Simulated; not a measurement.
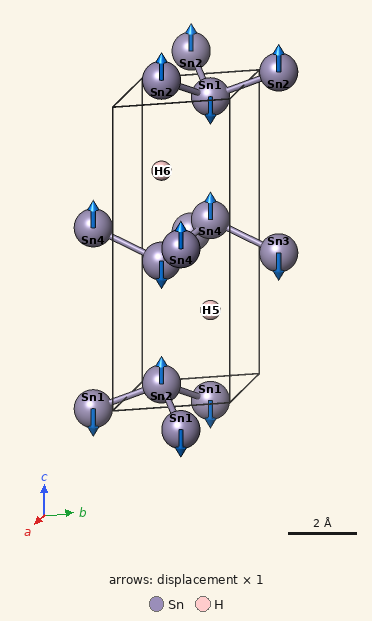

This is a relaxation of a crystal of Sn$_{2}$H (a generated structure, set up in P6_3/mmc) (coarse preliminary run). The starting structure is drawn; blue arrows show the displacements (the part carried along by the change of the cell is left out), at their true length.

The picture is a ball-and-stick view of the cell of the calculation, seen slightly off an axis.

All numbers below come from DFT PBE, scalar-relativistic, plane waves, PAW.

The input:
```yaml
crystal:
  lattice:
    - [3.61524317, 0.0, 0.0]
    - [-1.80762159, 3.13089243, 0.0]
    - [0.0, 0.0, 9.2988876]
  atoms:
    - { symbol: Sn, position: [0.33333333, 0.66666667, 0.95204628] }
    - { symbol: Sn, position: [0.66666667, 0.33333333, 0.04795372] }
    - { symbol: Sn, position: [0.66666667, 0.33333333, 0.45204628] }
    - { symbol: Sn, position: [0.33333333, 0.66666667, 0.54795372] }
    - { symbol: H, position: [0.33333333, 0.66666667, 0.25] }
    - { symbol: H, position: [0.66666667, 0.33333333, 0.75] }
basis:
  ecutwfc: 420
kpoints:
  mp_grid: { grid: [6, 6, 2] }
hamiltonian:
  xc: pbe
scf:
  occupations: { method: gaussian, width: 0.1 }
  lower_state_search: "off"
output:
  forces: true
  stress: true
  eigenvalues: true
relax:
  adjacent_minimum: "off"
  f_tol: 0.04
  max_steps: 70
  cell: { stress_tol: 0.4 }
```

Launched with:
```bash
dft run input.yaml --threads 1 --pin off --max-ram 2560MiB --backend cpu --events-out ev --progress --plain --runs-dir out
```

Q: Atoms of which element are displaced furthest, and by how much?

A: Tin: up to 0.86 Å, against 0.00 Å for hydrogen.

Q: What happened in the run?

A: The largest moves relative to the cell, 0.86 Å, are those of Sn1, Sn2, Sn3 and Sn4. Sn3 goes along −c. H stays in place. Cell: a = b 3.615 → 3.398 Å (−6.0 %), c 9.299 → 12.015 Å (+29.2 %). Volume +14.1 %. Among the contacts that change: Sn1–Sn2 2.270 → 3.483 Å, Sn1–Sn4 3.758 → 3.129 Å. New near contacts form: Sn1–Sn4 (3.76 → 3.13 Å), Sn2–Sn3 (3.76 → 3.13 Å). Near contacts open: Sn1–Sn2 (2.27 → 3.48 Å), Sn3–Sn4 (2.27 → 3.48 Å). The space group stays P6_3/mmc (No. 194). After 14 accepted moves (17 points after the start) the energy has fallen by 2315 meV per atom. Largest force component: 10 eV/Å at the start, 0.029 eV/Å at the end. The pressure goes from 64.41 to −0.02 GPa. The line search rejected the trial step at point 11 of the run, counted from 0. At 2 points the geometry stayed and the basis and grid were re-selected for the new cell (energy shift of 12.6 meV per atom at most each time).

The PBE cell relaxation behind this (6 atoms in its input) took 74 s on one thread of Intel Xeon at 2.7 GHz, with a peak memory of 0.41 GiB. The host was shared with other jobs. The program was a development build.
